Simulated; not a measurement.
# MgO: how the Seebeck coefficient falls with doping

MgO (space group Fm3̄m, No. 225), with a = 4.208 Å. The bands were computed in the unnamed code with r²SCAN on 18 × 18 × 18 k-points. Transport follows from them with one relaxation time τ for all states and with bands that stay as they are when carriers are added. The cell was relaxed with the same functional.

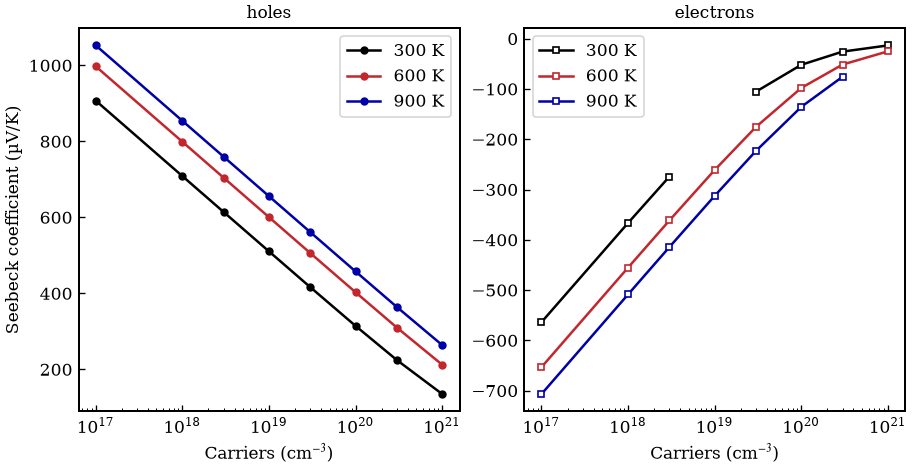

With 10²⁰ carriers per cm³ at 300 K, holes give 314 µV/K and electrons −52 µV/K. The larger value goes with the band edge that holds more states: the density-of-states masses at 300 K are 5.0 m_e for holes and 0.37 m_e for electrons, all valleys counted. Between 10¹⁸ and 10¹⁹ cm⁻³ |S| of holes falls by 198 µV/K, close to (k_B/e) ln 10 = 198 µV/K, the step per tenfold doping when carriers are few enough for Boltzmann statistics. At every doping shown |S| is larger at 900 K than at 300 K. A crystal with so wide a gap can hardly be doped like this; the curves show what its bands alone would give. Points that the mesh of k-points doesn't resolve are missing.

Measured cost of this study's runs, whether or not they are used above (unnamed code, r2SCAN, MgO, 2 atoms, k-mesh 8×8×8, cutoff 600 eV), all on 4 threads of AMD EPYC (Zen 3), shared host:

| run | dense mesh | runs | wall time |
| --- | --- | --- | --- |
| SCF | – | 1 | 2.8 s |
| cell relaxation | – | 2 | 7.9 to 12 s each |
| SCF, dense-mesh levels and bands, from a saved state | 18×18×18 | 1 | 6.4 s |
| SCF and states at listed k-points, from a saved state | – | 1 | 3.5 s |

Each time is that of one step. Some steps read the files of earlier runs, which need not all be listed here.
